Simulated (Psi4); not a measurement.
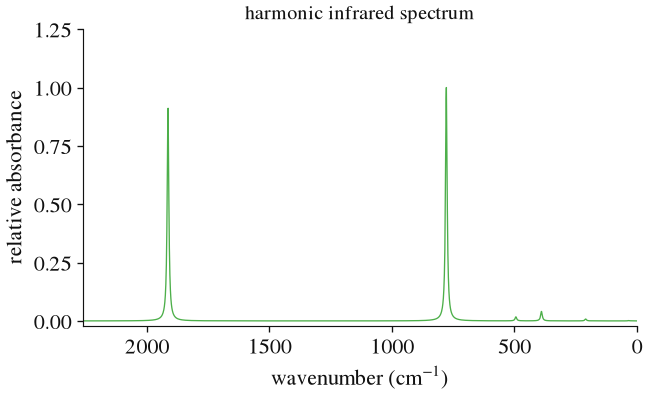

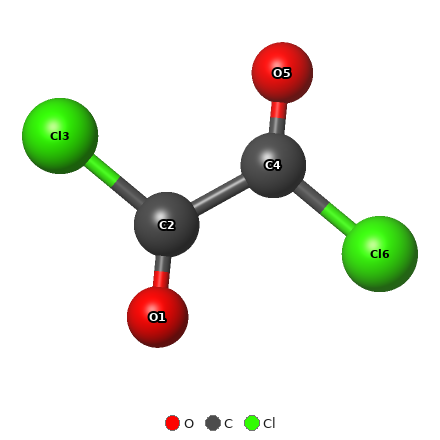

Infrared spectrum of C₂Cl₂O₂ (oxalyl chloride), SMILES O=C(Cl)C(=O)Cl. Unscaled harmonic wavenumbers and double-harmonic intensities, B3LYP/def2-SVP (dispersion D4) in Psi4 1.11, at a geometry relaxed at this level, isolated molecule. Lorentzian lines of 8 cm⁻¹ full width. Close modes add up in the curve.

Which lines are the most intense?

777.6 cm⁻¹ (470.0 km/mol), 1914.2 cm⁻¹ (433.2 km/mol) and 389.0 cm⁻¹ (19.2 km/mol).

List the modes.

```
  cm⁻¹  km/mol
  31.7     0.8
 208.5     3.8
 291.0     0.0
 389.0    19.2
 428.0     0.0
 493.5     8.0
 622.9     0.0
 723.8     0.0
 777.6   470.0
1068.4     0.0
1888.4     0.0
1914.2   433.2
```

Caveats: double-zeta basis; one conformer of a flexible molecule.

Timing: the Psi4 run behind this (6 atoms in its input) took 2.3 min of wall time on one thread of Intel Xeon 6975P-C (Granite Rapids). Command: `psi4 calc.inp calc.out -n 1`. The host was shared, so the time is rough.
